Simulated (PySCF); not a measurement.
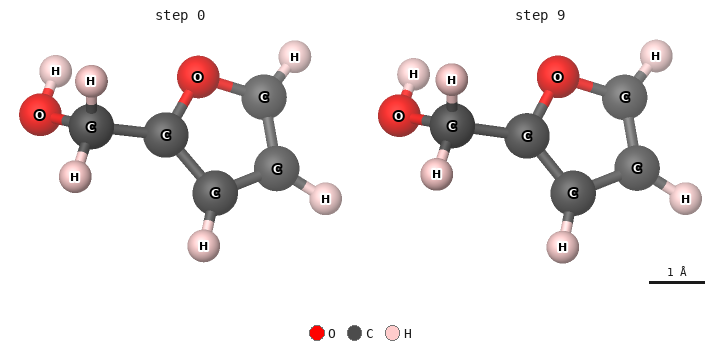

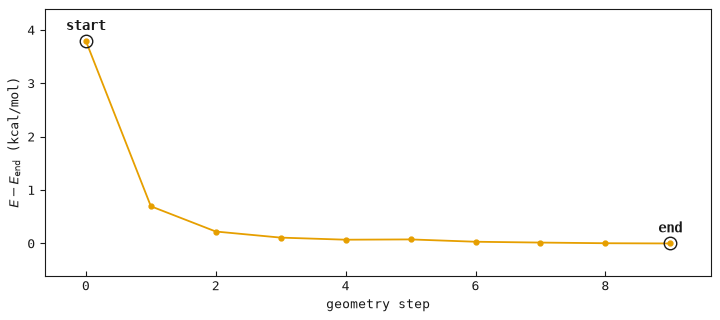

First and last geometry of a relaxation of C5H6O2, with the history of the run. The picture is a ball-and-stick view, seen at a tilt.

The start comes from GFN2-xTB. Its atoms were then displaced at random by about 0.01 Å.

Theory: PySCF, PBE0-D3(BJ)/def2-TZVP geometry optimisation, gas phase. 

**Read the history and describe the run.**

It converged. Over 9 geometry steps the energy falls by 3.79 kcal/mol. The largest moves after the best rigid fit, 0.068 Å, are those of H atoms. Largest moves by element: H 0.068 Å, C 0.038 Å, O 0.037 Å. Near-neighbour distances that change, for instance: C–C 1.402 → 1.355 Å, C–C 1.383 → 1.427 Å, H–O 0.995 → 0.961 Å, C–O 1.386 → 1.415 Å. Bond angles that change, for instance: C–C–O 119.2° → 116.2°, C–C–H 123.0° → 126.0°, C–C–O 107.3° → 109.7°.

Run time: the PBE0-D3(BJ)/def2-TZVP geometry optimisation behind this (13 atoms in its input) needed 7.4 min of wall time on one thread of Arm Neoverse N1, with a peak memory of 1.2 GiB. The host was shared with other jobs, which can slow a run.
